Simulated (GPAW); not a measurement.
# Deformation density of Be₂C

Be₂C, cubic, space group Fm3̄m (No. 225), a = 4.348 Å. The map shows the electron density less that of free, spherical, neutral atoms set at the same places, in a plane through a C atom and its nearest Be neighbour. It comes from a density by PBE in GPAW (a 550 eV cutoff and 9 × 9 × 9 k-points). The cell and the atoms were relaxed with PBE first. Red marks more electrons than in the free atoms, blue fewer; grey discs hide the 0.65 Å about each nucleus in or near the plane.

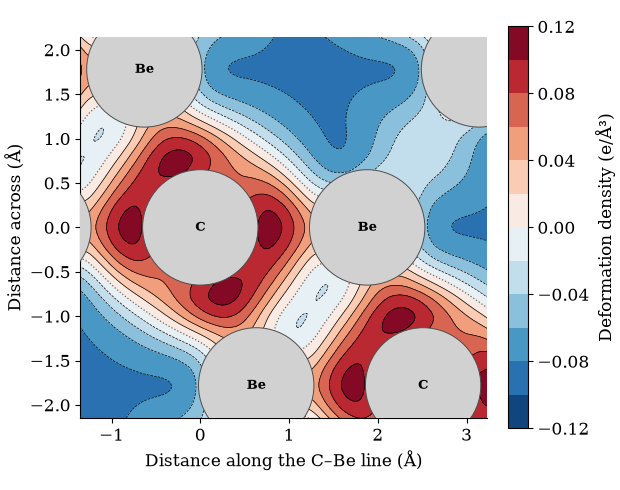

**Does electron density gather or thin out halfway between C and Be?** It gathers: the map stands at 0.103 e/Å³ there.

**What would the map show for atoms that didn't interact?** Zero everywhere, since the free atoms' density is taken off.

**By how much does the density change from one colour step to the next?** By 0.02 e/Å³.

Such a ridge between two nuclei is what a covalent bond looks like: electrons are shared there. Summed over the region nearest to each atom, the charges are C −0.36 e and Be +0.18 e (positive: electrons lost). Charges counted in this way are much smaller than oxidation numbers. The structure is taken as given: this run doesn't tell whether it is the form that the compound takes at room conditions.

Unless a measurement is named, the values are calculated.

Measured cost: 12 s on 1 thread of Intel Xeon at 2.80GHz (Skylake/Cascade Lake), shared host (GPAW, SCF and density, PBE, Be2C, 3 atoms, k-mesh 9×9×9, cutoff 550 eV).
